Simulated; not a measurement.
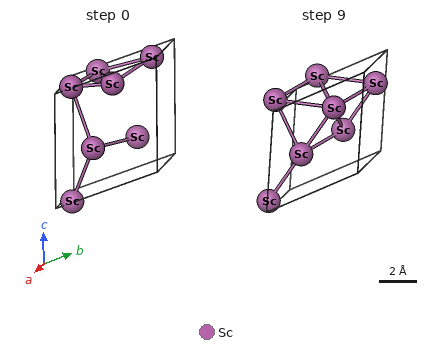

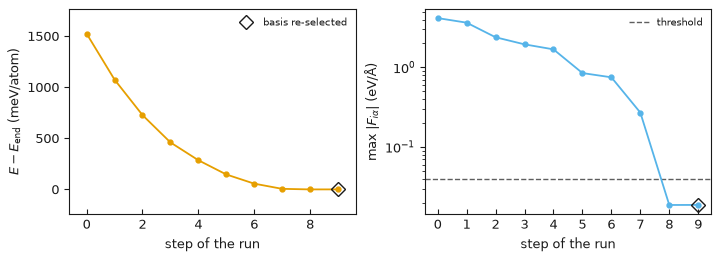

First and last geometry of a relaxation of a crystal of Sc (built on the random type) (coarse preliminary run), with the history of the run. The picture is a ball-and-stick view of the cell of the calculation, reduced to other axes, seen slightly off an axis. Lengths and directions refer to the drawn axes.

Case: random cell without symmetry.

All numbers below come from DFT PBE, scalar-relativistic, plane waves, PAW. Set-up: plane-wave cutoff 420 eV; k-point mesh 4 × 4 × 4; occupations gaussian; smearing width 0.1 eV; no spin polarisation; cell and atoms relaxed; force threshold 0.04 eV/Å; at most 70 steps.

Q: Did the run converge, and what did it change?

A: It converged. The energy falls by 1524 meV per atom in 8 accepted moves (9 points after the start). Largest force component: 4.2 eV/Å at the start, 0.019 eV/Å at the end. The pressure goes from 5.29 to 0.06 GPa. At 1 point the geometry stayed and the basis and grid were re-selected for the new cell (energy shift of 0.2 meV per atom at most each time). A Sc atom moves most relative to the cell: 1.00 Å roughly along [0 2 −3]. Cell: a 4.639 → 5.148 Å (+11.0 %), b 6.313 → 5.743 Å (−9.0 %), c 6.508 → 5.745 Å (−11.7 %), α 67.0° → 60.0°, β 87.7° → 90.0°, γ 85.7° → 90.0°. Volume −15.9 %. Some distances before and after: Sc–Sc 5.744 → 3.314 Å, Sc–Sc 5.594 → 3.314 Å, Sc–Sc 5.376 → 3.316 Å, Sc–Sc 5.065 → 3.314 Å. New bonds form: Sc–Sc (4.06 → 3.21 Å), Sc–Sc (4.10 → 3.21 Å), Sc–Sc (4.23 → 3.32 Å), Sc–Sc (4.25 → 3.21 Å). Bond angles that change, for instance: Sc–Sc–Sc 170.1° → 119.9°, Sc–Sc–Sc 134.1° → 90.0°, Sc–Sc–Sc 104.2° → 62.3°. The space group (tolerance 0.01 Å) goes from P1 (No. 1) to P6_3/mmc (No. 194). The run took about 7 core-minutes on a shared host.
